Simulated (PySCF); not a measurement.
# Geometry relaxation, with input and output: C2H5ClGeS

The run: geometry relaxation of C2H5ClGeS, SMILES C=C[S][GeH2][Cl]. Method and program: PBE0-D3(BJ)/def2-SVP geometry optimisation, gas phase (PySCF 2.14.0).

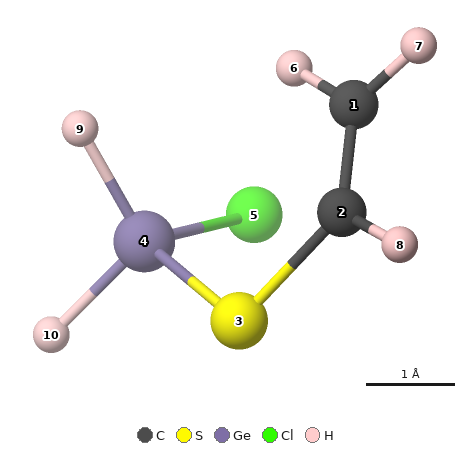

The structure as given in the input (ball-and-stick view, seen at a tilt; atoms are numbered from 1 in the order of the input). Sticks mark near contacts. Bond lengths as drawn: Cl–Ge 2.11 Å, C–C 1.31 Å, C–H 1.07 to 1.12 Å, C–S 1.77 Å, Ge–H 1.52 to 1.55 Å and Ge–S 2.20 Å.

## Summary

```tsv
quantity	value
outcome	converged
total energy	−3013.422956 hartree
dipole moment	1.76 D
point group	C1
hardware	1 CPU thread, shared host
wall time	55 s
peak memory	0.52 GiB
```

## Input file
```
{"job": {"xc": "PBE0", "basis": "def2-SVP", "d3": "d3bj", "grid": 1, "shake": 0.01, "kind": "geom"}, "charge": 0, "multiplicity": 1}
C      1.657230     0.085220    -0.079280
C      1.122740    -0.882680     0.625740
S     -0.578710    -1.155140     1.041710
Ge    -1.671440     0.394250    -0.067070
Cl    -1.538300     0.115270    -2.158250
H      1.027310     0.902330    -0.510700
H      2.705970     0.162150    -0.265460
H      1.760460    -1.649740     1.048560
H     -1.285500     1.820160     0.286200
H     -3.149310     0.187240     0.351810
```

The first line tells a small driver script what to run in PySCF; the rest is the geometry in Å.

Command:
```bash
OMP_NUM_THREADS=1 python <driver script> task.json out
```

## The program's output
```
step   0  E = -3013.41758139  max force = 0.035619
step   1  E = -3013.42181585  max force = 0.005140
step   2  E = -3013.42223337  max force = 0.001801
step   3  E = -3013.42223156  max force = 0.006729
step   4  E = -3013.42263683  max force = 0.002139
step   5  E = -3013.42284307  max force = 0.001652
step   6  E = -3013.42293008  max force = 0.001587
step   7  E = -3013.42294852  max force = 0.000428
step   8  E = -3013.42295598  max force = 0.000139
optimisation converged
```

## Trajectory as extended XYZ (Å, eV, eV/Å), 9 frames, from step=0 to step=8
```
10
Properties=species:S:1:pos:R:3:forces:R:3 step=0 energy=-81999.26905
C     1.6572    0.0852   -0.0793   -1.0633   1.8316  -0.9620
C     1.1227   -0.8827    0.6257   -0.7043  -0.7163   0.6375
S    -0.5787   -1.1551    1.0417    0.3544  -0.2427   0.0759
Ge   -1.6714    0.3942   -0.0671   -0.8844   0.0768   0.8419
Cl   -1.5383    0.1153   -2.1582    0.1601  -0.0532  -0.7997
H     1.0273    0.9023   -0.5107    0.5215  -0.5451   0.1899
H     2.7060    0.1621   -0.2655    0.9222  -0.0863  -0.0836
H     1.7605   -1.6497    1.0486    0.1306  -0.4109   0.2207
H    -1.2855    1.8202    0.2862    0.3272   0.2568  -0.0429
H    -3.1493    0.1872    0.3518    0.2359  -0.1108  -0.0776
10
Properties=species:S:1:pos:R:3:forces:R:3 step=1 energy=-81999.38427
C     1.6392    0.1315   -0.0809    0.1700  -0.1556  -0.1518
C     1.1058   -0.8286    0.6769    0.0653   0.0119   0.0617
S    -0.5829   -1.2203    0.9889   -0.0506  -0.0106  -0.0459
Ge   -1.7224    0.3645   -0.0591    0.0840   0.0023  -0.1701
Cl   -1.5285    0.1641   -2.2218    0.0018   0.0497   0.2643
H     1.0527    0.8082   -0.7013   -0.0993   0.1179  -0.0161
H     2.7285    0.2128   -0.1678   -0.1057  -0.0030   0.0728
H     1.7564   -1.5267    1.2179   -0.0290   0.0594   0.0238
H    -1.2211    1.7719    0.3026    0.0059  -0.0664  -0.0296
H    -3.1818    0.0994    0.3140   -0.0424  -0.0056  -0.0090
10
Properties=species:S:1:pos:R:3:forces:R:3 step=2 energy=-81999.39563
C     1.6048    0.0998   -0.1275    0.0848  -0.0019  -0.0522
C     1.1025   -0.8292    0.6884   -0.0284   0.0926  -0.0210
S    -0.5844   -1.2369    0.9917   -0.0667  -0.0858   0.0147
Ge   -1.7035    0.3661   -0.0430   -0.0010  -0.0093  -0.0154
Cl   -1.4328    0.2350   -2.1913   -0.0455   0.0060   0.0327
H     0.9920    0.7341   -0.7745    0.0272  -0.0324   0.0250
H     2.6877    0.2283   -0.1967    0.0046  -0.0019   0.0148
H     1.7643   -1.4709    1.2808   -0.0006   0.0272   0.0095
H    -1.2072    1.7575    0.3662    0.0176   0.0034   0.0091
H    -3.1774    0.0931    0.2751    0.0080   0.0021  -0.0172
10
Properties=species:S:1:pos:R:3:forces:R:3 step=3 energy=-81999.39558
C     1.6504    0.0645   -0.1731   -0.3460   0.1544  -0.0673
C     1.0905   -0.7988    0.6776    0.1189  -0.0890   0.1554
S    -0.5922   -1.2565    0.9568    0.0587   0.0383  -0.1229
Ge   -1.7335    0.3586   -0.0278   -0.0568   0.0046   0.1096
Cl   -1.4542    0.3229   -2.1670   -0.0153  -0.0114  -0.1950
H     1.0822    0.6557   -0.9007    0.0387  -0.0894   0.0524
H     2.7305    0.2099   -0.1516    0.0917  -0.0348  -0.0152
H     1.7316   -1.3705    1.3556    0.0473  -0.0323   0.0499
H    -1.2508    1.7348    0.4345    0.0301   0.0489   0.0368
H    -3.2085    0.0565    0.2649    0.0326   0.0109  -0.0037
10
Properties=species:S:1:pos:R:3:forces:R:3 step=4 energy=-81999.40661
C     1.6311    0.0677   -0.1619   -0.0711   0.0286   0.0097
C     1.1000   -0.8084    0.6939   -0.0029   0.0058   0.0388
S    -0.5869   -1.2690    0.9383    0.0071  -0.0227  -0.0407
Ge   -1.7175    0.3614   -0.0384   -0.0040   0.0178   0.0929
Cl   -1.4731    0.3273   -2.1867   -0.0046  -0.0030  -0.1100
H     1.0437    0.6328   -0.8907    0.0029  -0.0262  -0.0023
H     2.7102    0.2327   -0.1561    0.0389  -0.0052  -0.0129
H     1.7461   -1.3730    1.3748    0.0080   0.0022   0.0176
H    -1.2167    1.7326    0.4286    0.0214   0.0036   0.0054
H    -3.1908    0.0729    0.2675    0.0042  -0.0009   0.0015
10
Properties=species:S:1:pos:R:3:forces:R:3 step=5 energy=-81999.41222
C     1.6240    0.0533   -0.1683    0.0209  -0.0286   0.0301
C     1.0984   -0.8030    0.7106   -0.0240   0.0216  -0.0016
S    -0.5865   -1.2995    0.8943   -0.0169  -0.0368  -0.0081
Ge   -1.7056    0.3610   -0.0445   -0.0020   0.0194   0.0850
Cl   -1.4922    0.3800   -2.2001    0.0066   0.0017  -0.0604
H     1.0345    0.5494   -0.9431    0.0077   0.0136  -0.0219
H     2.6966    0.2599   -0.1411    0.0009   0.0062  -0.0103
H     1.7351   -1.3162    1.4400   -0.0010   0.0150   0.0043
H    -1.1791    1.7114    0.4565    0.0134  -0.0121  -0.0141
H    -3.1793    0.0806    0.2649   -0.0057   0.0000  -0.0030
10
Properties=species:S:1:pos:R:3:forces:R:3 step=6 energy=-81999.41459
C     1.6280    0.0263   -0.1818    0.0816  -0.0389   0.0378
C     1.0874   -0.7901    0.7259   -0.0415   0.0237  -0.0382
S    -0.5902   -1.3368    0.8340   -0.0205  -0.0304   0.0062
Ge   -1.7011    0.3595   -0.0478   -0.0009   0.0149   0.0407
Cl   -1.5142    0.4570   -2.2082    0.0199  -0.0046  -0.0026
H     1.0691    0.4420   -1.0241   -0.0293   0.0079   0.0024
H     2.6889    0.2795   -0.1086   -0.0037   0.0101  -0.0106
H     1.6986   -1.2260    1.5243   -0.0010   0.0173  -0.0110
H    -1.1436    1.6798    0.4963    0.0024  -0.0055  -0.0181
H    -3.1769    0.0857    0.2593   -0.0069   0.0055  -0.0067
10
Properties=species:S:1:pos:R:3:forces:R:3 step=7 energy=-81999.41509
C     1.6258    0.0228   -0.1813   -0.0149  -0.0220   0.0021
C     1.0818   -0.7918    0.7258    0.0200   0.0005   0.0137
S    -0.5958   -1.3399    0.8356   -0.0020  -0.0019  -0.0036
Ge   -1.6975    0.3618   -0.0466   -0.0054   0.0081   0.0156
Cl   -1.4961    0.4562   -2.2068    0.0052  -0.0035   0.0034
H     1.0571    0.4361   -1.0186    0.0199   0.0189  -0.0181
H     2.6863    0.2796   -0.1131   -0.0174  -0.0027   0.0025
H     1.6932   -1.2246    1.5254   -0.0019  -0.0032  -0.0001
H    -1.1321    1.6790    0.4959   -0.0006  -0.0012  -0.0084
H    -3.1768    0.0977    0.2529   -0.0028   0.0071  -0.0069
10
Properties=species:S:1:pos:R:3:forces:R:3 step=8 energy=-81999.41530
C     1.6236    0.0199   -0.1803   -0.0006   0.0034  -0.0018
C     1.0780   -0.7953    0.7254    0.0025  -0.0001   0.0035
S    -0.6012   -1.3380    0.8403   -0.0007   0.0070  -0.0036
Ge   -1.6975    0.3654   -0.0457   -0.0004  -0.0006   0.0003
Cl   -1.4843    0.4513   -2.2053   -0.0034  -0.0006  -0.0014
H     1.0609    0.4446   -1.0164    0.0026  -0.0071   0.0015
H     2.6849    0.2711   -0.1100    0.0004  -0.0048   0.0036
H     1.6906   -1.2327    1.5214   -0.0020  -0.0054   0.0015
H    -1.1298    1.6829    0.4925    0.0004   0.0027  -0.0001
H    -3.1792    0.1076    0.2474    0.0010   0.0055  -0.0035
```

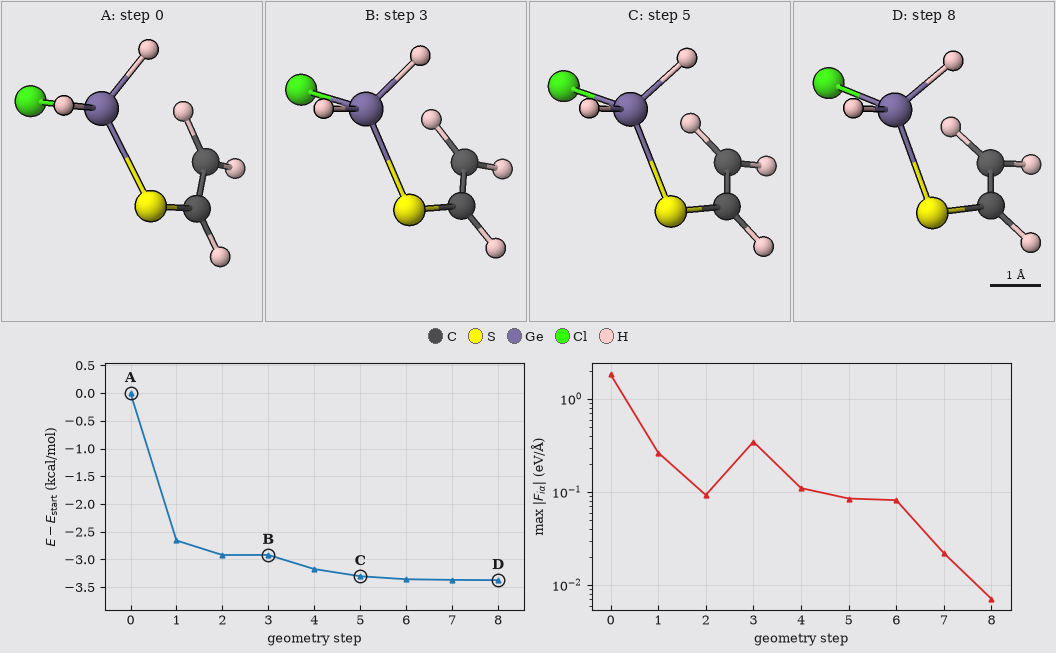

Frames of the relaxation (ball-and-stick view, seen at a tilt) above the curves, on which the letters mark them (steps are counted from 0).

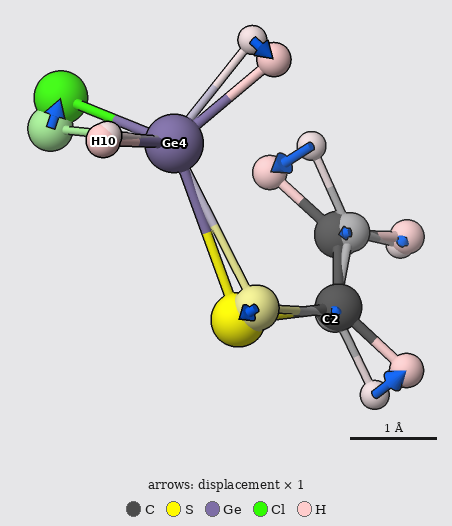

Start (faint) and end (solid) with the displacements as blue arrows, at true length (ball-and-stick view, seen at a tilt). The two geometries are laid on each other by the best rigid fit. The atom that moves furthest after the best rigid fit is H6 (0.69 Å). Largest moves by element: H 0.69 Å, Cl 0.38 Å, S 0.29 Å, C 0.16 Å, Ge 0.08 Å. Among the contacts that change: Ge4–Cl5 2.114 → 2.172 Å, C1–H7 1.068 → 1.093 Å, C1–H6 1.118 → 1.094 Å, C1–C2 1.311 → 1.335 Å. Among the angles that change: H9–Ge4–H10 107.7° → 115.8°, S3–Ge4–H9 114.7° → 109.8°, C2–C1–H7 123.2° → 119.6°. Over 8 geometry steps the energy falls by 3.37 kcal/mol. The largest force component goes from 1.8 to 0.0071 eV/Å. (Atoms are counted from 1 in the order of the input.)

Hardware: one thread of Arm Neoverse V2. The machine was shared with other jobs.
